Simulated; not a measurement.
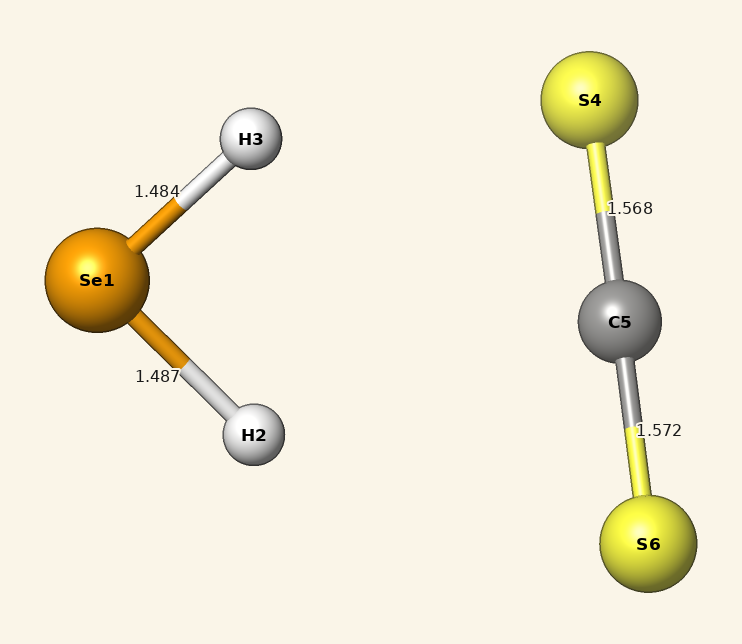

The numbers beside the sticks are distances in Å. Sticks don't show bond order. The computed structure is the end point of a PBE-D4/def2-SVP optimisation. No frequency run is at hand to confirm it as a minimum.

> Which of the marked bonds are single, double, triple or aromatic?

Se1–H2 single; Se1–H3 single; S4–C5 double; C5–S6 double.

> Give the structure as SMILES.

S=C=S.[SeH2]

Run time: the calculation behind this (6 atoms in its input) took 3.1 s of wall time on 4 threads of AMD EPYC 9R45. The host was shared, so the time is rough. The program was a development build.
